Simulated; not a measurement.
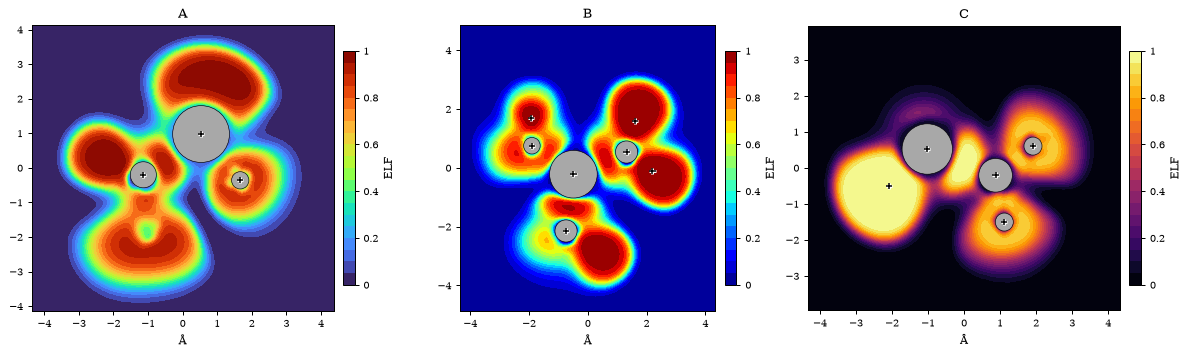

The ELF of 3 systems, each on a plane through atoms (crosses mark nuclei in the plane; grey discs cover the cores).

Level of theory: isolated molecule in a Gaussian basis; Kohn-Sham density functional theory, functional PBE0.

System 1: C$_{2}$H$_{7}$AlO$_{2}$, the plane of atoms C1, Al3 and C2. Geometry: r2SCAN-D4/def2-SVP.

```yaml
atoms:
  - { symbol: C, position_ang: [0.9467, 2.2928, -0.7919] }
  - { symbol: C, position_ang: [-0.0652, -0.2235, -2.8151] }
  - { symbol: Al, position_ang: [0.9189, 0.3971, -1.2395] }
  - { symbol: O, position_ang: [1.8476, -0.6494, -0.2499] }
  - { symbol: O, position_ang: [-0.9356, -0.2281, -1.5560] }
  - { symbol: H, position_ang: [1.9304, 2.7442, -1.0081] }
  - { symbol: H, position_ang: [0.1968, 2.8864, -1.3422] }
  - { symbol: H, position_ang: [0.7655, 2.4478, 0.2857] }
  - { symbol: H, position_ang: [1.9866, -1.5872, -0.3981] }
  - { symbol: H, position_ang: [-0.4834, 0.4941, -3.5371] }
  - { symbol: H, position_ang: [-0.1018, -1.2387, -3.2348] }
  - { symbol: H, position_ang: [-1.7150, 0.3364, -1.6550] }
```

System 2: BCl$_{2}$F$_{2}$HSi (SMILES FB(F)[SiH](Cl)Cl), the plane of atoms F5, B1 and Si6. Geometry: B3LYP-D3(BJ)/def2-SVP.

```xyz
7

B    -1.1426   -0.5663   -0.3487
Cl    1.1766   -0.3311   -2.7068
Cl    2.0288   -0.2978    0.5812
F    -2.2225    0.1437   -0.0810
F    -1.2525   -1.8781   -0.3017
Si    0.6243    0.3180   -0.8156
H     0.5931    1.7992   -0.8224
```

System 3: CHCl$_{2}$FGe, the plane of atoms C1, Ge5 and F4. Geometry: PBE0-D3(BJ)/def2-SVP.

```xyz
6

C    -0.3255   -1.2519   -0.2935
Cl   -0.9068   -2.9693    0.0002
Cl   -1.5650   -0.2180   -0.9580
F    -1.4318   -0.4713    2.1651
Ge    0.1060   -1.1750    1.7018
H     0.5008   -1.3403   -1.0099
```

Which map belongs to which system?

Answer. Panel A is system 3, CHCl$_{2}$FGe: the plane holds C, F and Ge. Ge–F (1.75 Å): the ELF peaks at about 0.80 in the valence shell of F, 0.6 Å from its nucleus, and is about 0.25 at the midpoint. Panel B is system 1, C$_{2}$H$_{7}$AlO$_{2}$: the plane holds C, Al, O and H. Al–O (1.71 Å): the ELF peaks at about 0.85 in the valence shell of O, 0.6 Å from its nucleus, and is about 0.50 at the midpoint. Panel C is system 2, BCl$_{2}$F$_{2}$HSi: the plane holds B, F, Si and H. B–F (1.32 Å): the ELF peaks at about 0.85 between the atoms, as expected for a shared but strongly polarised pair.

Timing: 3 timed runs behind this (inputs of 6 to 12 atoms) took 5.7 to 11 s of wall time each, on 1 to 2 threads of Intel Xeon 6975P-C (Granite Rapids). Launch command of the longest: `dft run input.yaml --threads 1 --pin off --max-ram 2610MiB --events-out events.jsonl --progress --plain --runs-dir runs`. The hosts were shared with other jobs. The program was a development build.
